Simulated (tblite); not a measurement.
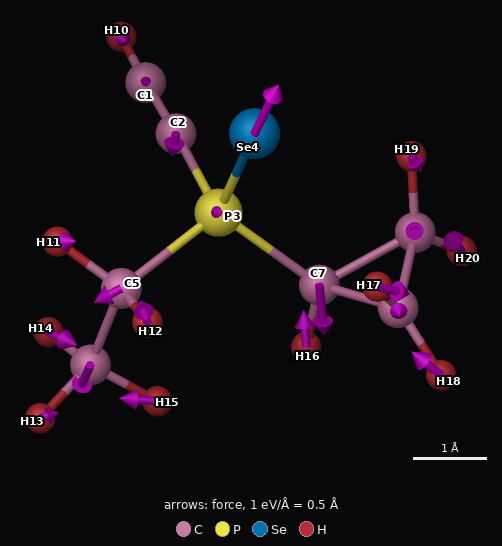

Starting geometry of C7H11PSe with the computed forces as purple arrows. A ball-and-stick model, seen at a tilt.

All numbers below come from tblite, GFN2-xTB geometry optimisation, gas phase. 

> Is this structure relaxed? If not, where do the atoms go?

It isn't relaxed: the largest force vector, on the Se atom, is 2.06 eV/Å. The final displacements have little in common with the starting forces (cosine between the two patterns 0.28). After 107 geometry steps the energy has fallen by 16.4 kcal/mol. The atom that moves furthest after the best rigid fit is an H atom (0.43 Å). Largest moves by element: H 0.43 Å, Se 0.41 Å, C 0.29 Å, P 0.18 Å. Near-neighbour distances that change, for instance: P–Se 2.035 → 2.089 Å, C–H 1.128 → 1.089 Å, C–H 1.116 → 1.080 Å, C–P 1.820 → 1.843 Å. Bond angles that change, for instance: Se–P–C 101.4° → 113.4°, C–P–C 111.4° → 103.2°, C–C–H 111.9° → 119.3°. The run took 3.3 s on 1 thread of Intel(R) Xeon(R) Processor @ 2.50GHz, on a shared host.
